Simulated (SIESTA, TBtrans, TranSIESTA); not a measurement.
# Transport through two Mo(100) faces with their outer planes 2.6 Å apart, first of a series, part 3 of 4

How does the conductance change along a series of junctions, the first being two Mo(100) faces with their outer planes 2.6 Å apart? The current runs along the third cell vector; the first and last atoms are layers of the leads.

SIESTA 5.4.2, TranSIESTA 5.4.2 and TBtrans 5.4.2; PBE, numerical atomic orbitals (SZP), PseudoDojo norm-conserving files converted to PSML; Green functions with half-infinite leads (the session's first sound run).

So far, conductance (G₀): step 4 (transmission at zero bias, case gap 2.6 Å) 0.573. Also open channels of the lead: step 4 1.69.

**5. Self-consistent junction, 0 V, case gap 3.1 Å**

This step: PBE, numerical atomic orbitals (SZP), PseudoDojo norm-conserving files converted to PSML; open system by non-equilibrium Green functions (TranSIESTA 5.4.2).

Changed here: gap 3.1 Å.

The input, DEV.fdf:

```
SystemLabel DEV
NumberOfAtoms 12
NumberOfSpecies 1
%block ChemicalSpeciesLabel
  1 42 Mo
%endblock ChemicalSpeciesLabel
LatticeConstant 1.0 Ang
%block LatticeVectors
  3.160000 0.000000 0.000000
  0.000000 3.160000 0.000000
  0.000000 0.000000 20.480000
%endblock LatticeVectors
AtomicCoordinatesFormat Ang
%block AtomicCoordinatesAndAtomicSpecies
  0.000000 0.000000 0.790000 1
  1.580000 1.580000 2.370000 1
  0.000000 0.000000 3.950000 1
  1.580000 1.580000 5.530000 1
  0.000000 0.000000 7.110000 1
  1.580000 1.580000 8.690000 1
  0.000000 0.000000 11.790000 1
  1.580000 1.580000 13.370000 1
  0.000000 0.000000 14.950000 1
  1.580000 1.580000 16.530000 1
  0.000000 0.000000 18.110000 1
  1.580000 1.580000 19.690000 1
%endblock AtomicCoordinatesAndAtomicSpecies
XC.Functional GGA
XC.Authors PBE
PAO.BasisSize SZP
PAO.EnergyShift 0.01 Ry
PAO.SplitNorm 0.15
Mesh.Cutoff 300 Ry
ElectronicTemperature 300 K
Spin non-polarized
MaxSCFIterations 200
SCF.MustConverge true
SCF.DM.Tolerance 0.002
SCF.H.Tolerance 0.03 eV
TS.SCF.DM.Tolerance 0.0001
TS.SCF.H.Tolerance 2.205e-04 Ry
SCF.Mixer.Method Pulay
SCF.Mixer.Weight 0.05
SCF.Mixer.History 10
WriteMullikenPop 1
%block kgrid.MonkhorstPack
  8 0 0 0.0
  0 8 0 0.0
  0 0 3 0.0
%endblock kgrid.MonkhorstPack
%block TS.Elecs
  Left
  Right
%endblock TS.Elecs
%block TS.Elec.Left
  HS ELEC.TSHS
  DM-init bulk
  chemical-potential Left
  semi-inf-direction -A3
  electrode-position 1
  bulk true
  Eta 0.0001 eV
  Out-of-core true
  tbt.Out-of-core false
%endblock TS.Elec.Left
%block TS.Elec.Right
  HS ELEC.TSHS
  DM-init bulk
  chemical-potential Right
  semi-inf-direction +A3
  electrode-position end -1
  bulk true
  Eta 0.0001 eV
  Out-of-core true
  tbt.Out-of-core false
%endblock TS.Elec.Right
%block TS.ChemPots
  Left
  Right
%endblock TS.ChemPots
%block TS.ChemPot.Left
  mu V/2
  contour.eq
    begin
      C-Left
      T-Left
    end
%endblock TS.ChemPot.Left
%block TS.Contour.C-Left
  part circle
  from -80.0 eV + V/2 to -10 kT + V/2
  points 40
  method g-legendre
%endblock TS.Contour.C-Left
%block TS.Contour.T-Left
  part tail
  from prev to inf
  points 10
  method g-fermi
%endblock TS.Contour.T-Left
%block TS.ChemPot.Right
  mu -V/2
  contour.eq
    begin
      C-Right
      T-Right
    end
%endblock TS.ChemPot.Right
%block TS.Contour.C-Right
  part circle
  from -80.0 eV - V/2 to -10 kT - V/2
  points 40
  method g-legendre
%endblock TS.Contour.C-Right
%block TS.Contour.T-Right
  part tail
  from prev to inf
  points 10
  method g-fermi
%endblock TS.Contour.T-Right
TS.Elecs.Neglect.Principal true
TS.Contours.Eq.Pole 2.5 eV
%block TS.Contours.nEq
  neq
%endblock TS.Contours.nEq
%block TS.Contour.nEq.neq
  part line
  from -|V|/2 - 5 kT to |V|/2 + 5 kT
  delta 0.02 eV
  method mid-rule
%endblock TS.Contour.nEq.neq
Diag.ParallelOverK true
SaveElectrostaticPotential true
DM.UseSaveDM true
SolutionMethod transiesta
TS.Voltage 0 eV
TS.SCF.dQ.Converge false
TS.Contours.nEq.Eta 0.005 eV
```

Started as:

```
OMP_NUM_THREADS=1 mpirun -n 4 siesta DEV.fdf > s1.scf0.out
```

The program printed:

```text
[...]
initatomlists: Number of atoms, orbitals, and projectors:     12   156   216
siesta: k-grid: Number of k-points = 110
ts: Voltage                                         =    0.0000 Volts
Attempting to read DM, EDM from TSDE file... Failed...
Attempting to read DM from file... Failed...
InitMesh: MESH = 36 x 36 x 216 = 279936
[...]
iscf     Eharris(eV)        E_KS(eV)     FreeEng(eV)     dDmax    Ef(eV) dHmax(eV)
[...]
ts-scf:   13   -29593.082282   -29592.729195   -29592.729195  0.001312 -3.621397  0.029746
[...]
ts-scf:   15   -29592.509214   -29592.714844   -29592.714844  0.000506 -3.621397  0.013941
ts-q:    55.025    54.921     1.027    54.921     1.027  0.891E-03
ts-scf:   16   -29592.754997   -29592.734871   -29592.734871  0.000053 -3.621397  0.002689
[...]
SCF Convergence by DM+H criterion
max |DM_out - DM_in|         :     0.0000531356
max |H_out - H_in|      (eV) :     0.0026886491
     Q(TS) - Q(dev)          :     0.0008909591
SCF cycle converged after 16 iterations
Total charge                  [Q]  :    168.00089
Excess charge                [dQ]  :  8.90959E-04
siesta:         Total =  -22933.509130
siesta:         Fermi =      -3.621397
Job completed
```

It took 69 s on 4 MPI ranks of Intel Xeon at 2.70GHz, shared host; peak memory 0.89 GiB.

The potential energy less E_F, planar mean oscillates, so the rows of the table below give means over windows of 1.61 Å about each position, cut where the curve ends. Its maxima inside the range that stand out by 2 % of the span (Å: eV): 1.6: -7.99, 3.1: -7.98, 4.7: -7.94, 6.4: -8.06, 7.9: -7.63, 10.2: 3.25, 12.6: -7.63, 14.1: -8.06, 15.7: -7.94, 17.4: -7.98, 18.9: -7.99. Its minima: 0.8: -27.9, 2.4: -28.0, 4.0: -27.9, 5.5: -27.9, 7.1: -28.0, 8.7: -27.2, 11.8: -27.2, 13.4: -28.0, 15.0: -27.9, 16.5: -27.9, 18.1: -28.0, 19.7: -27.9.

Electrostatic, planar mean. Potential energy less E_F, planar mean against z; means over each step:

```tsv
z (Å)	potential energy less E_F, planar mean (eV)
0.81	-16.9
2.42	-16.9
4.02	-16.9
5.63	-17.0
7.24	-16.8
8.85	-14.7
10.46	0.799
12.07	-16.3
13.68	-17.0
15.29	-17.1
16.90	-17.1
18.51	-17.1
20.12	-20.3
```

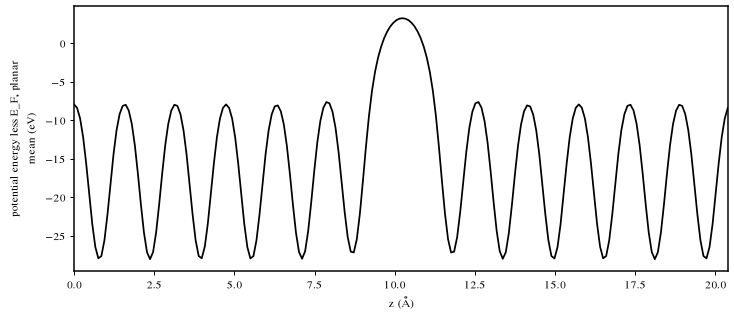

Potential energy less E_F, planar mean against z.

The open region is not held to a fixed charge; it ends 8.9e-4 electron over neutrality, which is small.

**6. T(E) at 0 V, case gap 3.1 Å**

This step: PBE, numerical atomic orbitals (SZP), PseudoDojo norm-conserving files converted to PSML; open system by non-equilibrium Green functions (TBtrans 5.4.2).

The input, TBT.fdf:

```
TS.Voltage 0 eV
%block TBT.k
  16 0 0 0.0
  0 16 0 0.0
  0 0 1 0.0
%endblock TBT.k
%block TBT.Contour.line
  from -1.02 eV to 1.02 eV
  delta 0.04 eV
  method mid-rule
%endblock TBT.Contour.line
TBT.T.Bulk true
TBT.DOS.Gf true
TBT.T.Eig 0
TBT.Elecs.Eta 0.0001 eV
%include DEV.fdf
```

Started as:

```
OMP_NUM_THREADS=1 mpirun -n 4 tbtrans TBT.fdf > s1.tbt0.out
```

The program printed:

```text
[set-up: chosen lines alone; mixer, timer, moment and ruler lines and repeats of a warning are left out throughout]
                           *  WELCOME TO TBtrans  *
reinit: Reading from file TBT.fdf
reinit: System Label: DEV
tbt: Number of transport k-points = 130
tbt: Electronic temperature (reference)             =  300.0000 K
tbt: No applied bias
tbt:           >> Electrodes <<
tbt: >> Left
tbt:   Chemical shift                               =    0.000000 eV
tbt:   Electronic temperature                       =  300.000000 K
[...]
Overlap          :  S(46,5103)|@R=2 = -0.528E-11
 Right principal cell is extending out with 64 elements:
    Atom 1 connects with atom 4
    Orbital 7 connects with orbital 46
    Hamiltonian value: |H(7,7690)|@R=-2 =  0.431E-06 eV
    Overlap          :  S(7,7690)|@R=-2 = -0.528E-11
Region (4): [A]-device
  [ 5 -- 8 ]
  [ 1 -- 4 ]
  [ 5 -- 8 ]
  [ 9 -- 12 ]
  [ 5 -- 8 ]
Region (2): [TRI] device region
tbt: [memory] sum of electrode and sparse: 3.908 MB
tbt: Estimated file size of DEV.TBT.nc: 4.030 MB
[...]
Currents (ensure entire Fermi function window):
Left -> Right, V [V] / I [A]:  0.00000     V /  0.00000     A
Left -> Right, V [V] / P [W]:  0.00000     V /  0.00000     W
```

It took 29 s on 4 MPI ranks; peak memory 0.19 GiB.

One spin. Transmission against energy, zero at the Fermi level:

```tsv
energy (eV)	transmission
-1.000	0.345
-0.840	0.337
-0.680	0.452
-0.600	0.485
-0.520	0.347
-0.440	0.457
-0.400	0.435
-0.240	0.347
-0.080	0.387
0.000	0.409
0.080	0.407
0.160	0.424
0.240	0.365
0.400	0.389
0.520	0.432
0.680	0.429
0.840	0.406
1.000	0.460
```

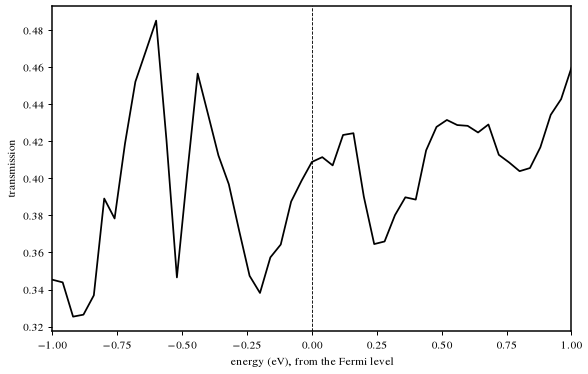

Transmission against energy.

The conductance is 0.405 G0, 29 % under that of the case gap 2.6 Å. Per area that is a resistance of 0.00318 Ω µm², or 2.42 fΩ m² once the contact resistance of the lead's 1.695 channels (thermal mean) is taken off.

**7. The junction at zero bias, case gap 3.6 Å**

This step: PBE, numerical atomic orbitals (SZP), PseudoDojo norm-conserving files converted to PSML; open system by non-equilibrium Green functions (TranSIESTA 5.4.2).

Changed here: gap 3.6 Å.

DEV.fdf: that of step 5 with these lines changed.

```diff
@@ -10,3 +10,3 @@
   0.000000 3.160000 0.000000
-  0.000000 0.000000 20.480000
+  0.000000 0.000000 20.980000
 %endblock LatticeVectors
@@ -20,8 +20,8 @@
   1.580000 1.580000 8.690000 1
-  0.000000 0.000000 11.790000 1
-  1.580000 1.580000 13.370000 1
-  0.000000 0.000000 14.950000 1
-  1.580000 1.580000 16.530000 1
-  0.000000 0.000000 18.110000 1
-  1.580000 1.580000 19.690000 1
+  0.000000 0.000000 12.290000 1
+  1.580000 1.580000 13.870000 1
+  0.000000 0.000000 15.450000 1
+  1.580000 1.580000 17.030000 1
+  0.000000 0.000000 18.610000 1
+  1.580000 1.580000 20.190000 1
 %endblock AtomicCoordinatesAndAtomicSpecies
```

Started as:

```
OMP_NUM_THREADS=1 mpirun -n 4 siesta DEV.fdf > s2.scf0.out
```

The program printed:

```text
[...]
initatomlists: Number of atoms, orbitals, and projectors:     12   156   216
siesta: k-grid: Number of k-points = 110
ts: Voltage                                         =    0.0000 Volts
Attempting to read DM, EDM from TSDE file... Failed...
Attempting to read DM from file... Failed...
InitMesh: MESH = 36 x 36 x 240 = 311040
[...]
iscf     Eharris(eV)        E_KS(eV)     FreeEng(eV)     dDmax    Ef(eV) dHmax(eV)
[...]
ts-scf:   14   -29592.847752   -29592.627575   -29592.627575  0.000701 -3.621332  0.304478
[...]
ts-scf:   16   -29592.157234   -29592.210577   -29592.210577  0.000187 -3.621332  0.007064
ts-q:    55.031    54.921     1.025    54.921     1.025  0.179E-02
ts-scf:   17   -29592.201846   -29592.206231   -29592.206231  0.000049 -3.621332  0.000783
[...]
SCF Convergence by DM+H criterion
max |DM_out - DM_in|         :     0.0000488336
max |H_out - H_in|      (eV) :     0.0007825571
     Q(TS) - Q(dev)          :     0.0017900734
SCF cycle converged after 17 iterations
Total charge                  [Q]  :    168.00179
Excess charge                [dQ]  :  1.79007E-03
siesta:         Total =  -22932.980490
siesta:         Fermi =      -3.621332
Job completed
```

It took 1.7 min on 4 MPI ranks; peak memory 0.91 GiB.

The potential energy less E_F, planar mean oscillates, so the rows of the table below give means over windows of 1.57 Å about each position, cut where the curve ends. Its maxima inside the range that stand out by 2 % of the span (Å: eV): 1.6: -7.94, 3.1: -7.94, 4.7: -7.95, 6.3: -8.05, 7.9: -7.59, 10.5: 3.85, 13.1: -7.59, 14.7: -8.05, 16.3: -7.95, 17.8: -7.94, 19.4: -7.94. Its minima: 0.8: -28.0, 2.4: -28.0, 3.9: -28.0, 5.5: -28.0, 7.1: -27.9, 8.7: -27.2, 12.3: -27.2, 13.9: -27.9, 15.5: -28.0, 17.0: -28.0, 18.6: -28.0, 20.2: -28.0.

Electrostatic, planar mean. Table of potential energy less E_F, planar mean by z; means over each step:

```tsv
z (Å)	potential energy less E_F, planar mean (eV)
0.79	-17.2
2.35	-17.2
3.92	-17.2
5.49	-17.2
7.06	-17.1
8.63	-15.9
10.20	2.36
11.77	-11.5
13.34	-16.8
14.91	-17.1
16.48	-17.1
18.05	-17.1
19.62	-17.1
```

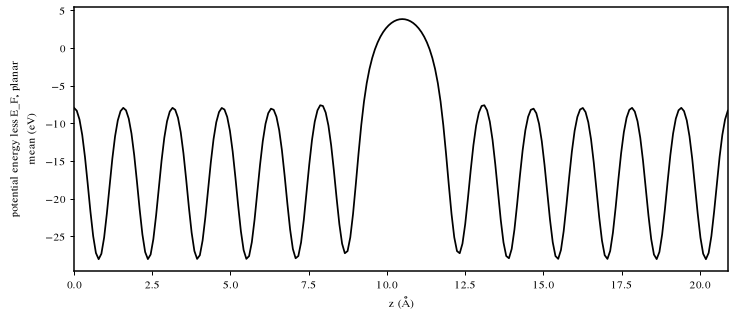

Potential energy less E_F, planar mean, plotted against z.

The open region is not held to a fixed charge; it ends 0.0018 electron over neutrality, which is small.

**8. Transmission at zero bias, case gap 3.6 Å**

This step: PBE, numerical atomic orbitals (SZP), PseudoDojo norm-conserving files converted to PSML; open system by non-equilibrium Green functions (TBtrans 5.4.2).

TBT.fdf is that of step 6.

Started as:

```
OMP_NUM_THREADS=1 mpirun -n 4 tbtrans TBT.fdf > s2.tbt0.out
```

The program printed:

```text
[set-up: chosen lines alone; mixer, timer, moment and ruler lines and repeats of a warning are left out throughout]
                           *  WELCOME TO TBtrans  *
reinit: Reading from file TBT.fdf
reinit: System Label: DEV
tbt: Number of transport k-points = 130
tbt: Electronic temperature (reference)             =  300.0000 K
tbt: No applied bias
tbt:           >> Electrodes <<
tbt: >> Left
tbt:   Chemical shift                               =    0.000000 eV
tbt:   Electronic temperature                       =  300.000000 K
[...]
Overlap          :  S(46,5103)|@R=2 = -0.528E-11
 Right principal cell is extending out with 64 elements:
    Atom 1 connects with atom 4
    Orbital 7 connects with orbital 46
    Hamiltonian value: |H(7,7690)|@R=-2 =  0.431E-06 eV
    Overlap          :  S(7,7690)|@R=-2 = -0.528E-11
Region (4): [A]-device
  [ 5 -- 8 ]
  [ 1 -- 4 ]
  [ 5 -- 7 ]
  [ 9 -- 12 ]
  [ 6 -- 8 ]
Region (2): [TRI] device region
tbt: [memory] sum of electrode and sparse: 3.845 MB
tbt: Estimated file size of DEV.TBT.nc: 4.029 MB
[...]
Currents (ensure entire Fermi function window):
Left -> Right, V [V] / I [A]:  0.00000     V /  0.00000     A
Left -> Right, V [V] / P [W]:  0.00000     V /  0.00000     W
```

The job ended after 37 s (4 MPI ranks; peak memory 0.23 GiB).

One spin. Table of transmission by energy, zero at the Fermi level:

```tsv
energy (eV)	transmission
-1.000	0.210
-0.920	0.215
-0.840	0.254
-0.800	0.249
-0.720	0.243
-0.600	0.290
-0.520	0.259
-0.480	0.330
-0.400	0.292
-0.320	0.295
-0.200	0.277
-0.120	0.273
0.000	0.326
0.040	0.338
0.120	0.323
0.200	0.280
0.320	0.272
0.400	0.319
0.480	0.369
0.560	0.398
0.600	0.393
0.720	0.343
0.800	0.336
0.880	0.340
1.000	0.383
```

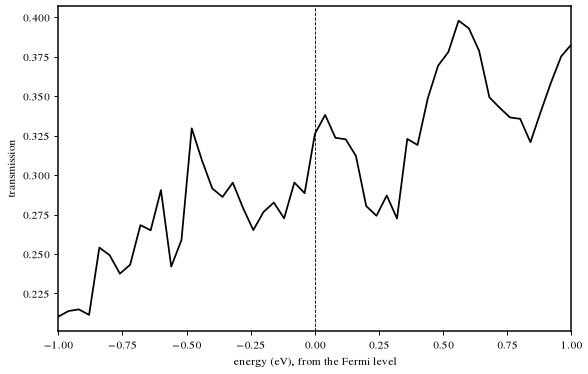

Transmission against energy.

The conductance is 0.316 G0, 0.55 times that of the case gap 2.6 Å. Per area that is a resistance of 0.00407 Ω µm², or 3.31 fΩ m² once the contact resistance of the lead's 1.695 channels (thermal mean) is taken off.

**9. Self-consistent junction, 0 V, case gap 4.1 Å**

This step: PBE, numerical atomic orbitals (SZP), PseudoDojo norm-conserving files converted to PSML; open system by non-equilibrium Green functions (TranSIESTA 5.4.2).

Changed here: gap 4.1 Å.

DEV.fdf: that of step 7 with these lines changed.

```diff
@@ -10,3 +10,3 @@
   0.000000 3.160000 0.000000
-  0.000000 0.000000 20.980000
+  0.000000 0.000000 21.480000
 %endblock LatticeVectors
@@ -20,8 +20,8 @@
   1.580000 1.580000 8.690000 1
-  0.000000 0.000000 12.290000 1
-  1.580000 1.580000 13.870000 1
-  0.000000 0.000000 15.450000 1
-  1.580000 1.580000 17.030000 1
-  0.000000 0.000000 18.610000 1
-  1.580000 1.580000 20.190000 1
+  0.000000 0.000000 12.790000 1
+  1.580000 1.580000 14.370000 1
+  0.000000 0.000000 15.950000 1
+  1.580000 1.580000 17.530000 1
+  0.000000 0.000000 19.110000 1
+  1.580000 1.580000 20.690000 1
 %endblock AtomicCoordinatesAndAtomicSpecies
```

Started as:

```
OMP_NUM_THREADS=1 mpirun -n 4 siesta DEV.fdf > s3.scf0.out
```

The program printed:

```text
[...]
initatomlists: Number of atoms, orbitals, and projectors:     12   156   216
siesta: k-grid: Number of k-points = 110
ts: Voltage                                         =    0.0000 Volts
Attempting to read DM, EDM from TSDE file... Failed...
Attempting to read DM from file... Failed...
InitMesh: MESH = 36 x 36 x 240 = 311040
[...]
iscf     Eharris(eV)        E_KS(eV)     FreeEng(eV)     dDmax    Ef(eV) dHmax(eV)
[...]
ts-scf:   15   -29592.032791   -29591.915299   -29591.915299  0.000262 -3.626245  0.004252
[...]
ts-scf:   17   -29591.927193   -29591.927774   -29591.927774  0.000135 -3.626245  0.002996
ts-q:    55.029    54.921     1.026    54.921     1.026  0.191E-02
ts-scf:   18   -29591.941516   -29591.934634   -29591.934634  0.000035 -3.626245  0.000447
[...]
SCF Convergence by DM+H criterion
max |DM_out - DM_in|         :     0.0000345046
max |H_out - H_in|      (eV) :     0.0004468786
     Q(TS) - Q(dev)          :     0.0019113446
SCF cycle converged after 18 iterations
Total charge                  [Q]  :    168.00191
Excess charge                [dQ]  :  1.91134E-03
siesta:         Total =  -22932.708892
siesta:         Fermi =      -3.626245
Job completed
```

Elapsed: 1.9 min, on 4 MPI ranks; peak memory 0.91 GiB.

The potential energy less E_F, planar mean oscillates, so the rows of the table below give means over windows of 1.61 Å about each position, cut where the curve ends. Its maxima inside the range that stand out by 2 % of the span (Å: eV): 1.6: -7.98, 3.1: -7.96, 4.7: -7.93, 6.4: -8.08, 7.9: -7.54, 10.7: 4.08, 13.6: -7.54, 15.1: -8.08, 16.7: -7.93, 18.3: -7.96, 19.9: -7.98. Its minima: 0.8: -28.0, 2.3: -27.8, 3.9: -28.0, 5.5: -28.0, 7.1: -27.8, 8.7: -27.3, 12.8: -27.3, 14.4: -27.8, 15.9: -28.0, 17.5: -28.0, 19.2: -27.8, 20.7: -28.0.

Electrostatic, planar mean. Table of potential energy less E_F, planar mean by z; means over each step:

```tsv
z (Å)	potential energy less E_F, planar mean (eV)
0.81	-16.9
2.42	-16.9
4.02	-16.9
5.63	-17.0
7.24	-16.8
8.85	-14.8
10.46	3.22
12.07	-8.19
13.68	-17.0
15.29	-17.3
16.90	-17.3
18.51	-17.2
20.12	-17.2
```

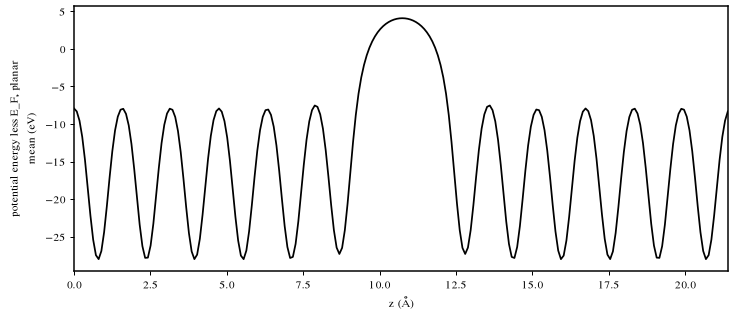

Potential energy less E_F, planar mean against z.

The open region is not held to a fixed charge; it ends 0.0019 electron over neutrality, which is small.

**10. T(E) at 0 V, case gap 4.1 Å**

This step: PBE, numerical atomic orbitals (SZP), PseudoDojo norm-conserving files converted to PSML; open system by non-equilibrium Green functions (TBtrans 5.4.2).

TBT.fdf is that of step 8.

Started as:

```
OMP_NUM_THREADS=1 mpirun -n 4 tbtrans TBT.fdf > s3.tbt0.out
```

The program printed:

```text
[set-up: chosen lines alone; mixer, timer, moment and ruler lines and repeats of a warning are left out throughout]
                           *  WELCOME TO TBtrans  *
reinit: Reading from file TBT.fdf
reinit: System Label: DEV
tbt: Number of transport k-points = 130
tbt: Electronic temperature (reference)             =  300.0000 K
tbt: No applied bias
tbt:           >> Electrodes <<
tbt: >> Left
tbt:   Chemical shift                               =    0.000000 eV
tbt:   Electronic temperature                       =  300.000000 K
[...]
Overlap          :  S(46,5103)|@R=2 = -0.528E-11
 Right principal cell is extending out with 64 elements:
    Atom 1 connects with atom 4
    Orbital 7 connects with orbital 46
    Hamiltonian value: |H(7,7690)|@R=-2 =  0.431E-06 eV
    Overlap          :  S(7,7690)|@R=-2 = -0.528E-11
Region (4): [A]-device
  [ 5 -- 8 ]
  [ 1 -- 4 ]
  [ 5 -- 7 ]
  [ 9 -- 12 ]
  [ 6 -- 8 ]
Region (3): [TRI] device region
tbt: [memory] sum of electrode and sparse: 3.816 MB
tbt: Estimated file size of DEV.TBT.nc: 4.029 MB
[...]
Currents (ensure entire Fermi function window):
Left -> Right, V [V] / I [A]:  0.00000     V /  0.00000     A
Left -> Right, V [V] / P [W]:  0.00000     V /  0.00000     W
```

Wall time 39 s (4 MPI ranks); peak memory 0.19 GiB.

One spin. Table of transmission by energy, zero at the Fermi level:

```tsv
energy (eV)	transmission
-1.000	0.117
-0.880	0.154
-0.760	0.172
-0.640	0.172
-0.600	0.195
-0.520	0.175
-0.440	0.256
-0.400	0.232
-0.280	0.219
-0.160	0.239
-0.040	0.229
0.000	0.262
0.040	0.271
0.160	0.221
0.280	0.245
0.400	0.266
0.520	0.323
0.600	0.339
0.640	0.322
0.760	0.302
0.880	0.321
1.000	0.356
```

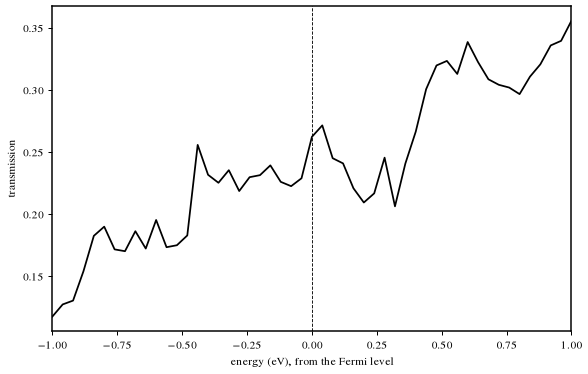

Transmission, plotted against energy.

The conductance is 0.251 G0, 0.44 times that of the case gap 2.6 Å. Per area that is a resistance of 0.00513 Ω µm², or 4.37 fΩ m² once the contact resistance of the lead's 1.695 channels (thermal mean) is taken off.

[end of part 3 of 4]

[Logs are printed without paths, hosts, clocks, repeated set-up lines and the standing remarks that a program may print on its own settings, such as how far it seeks lower states.]

[Hosts, paths, dates, database ids (printed as entryN), source tags and the programs' standing remarks are cut or masked in the printed files.]

[The hand estimate by Mott's formula is printed only where it lies within 25 % of the full integral.]
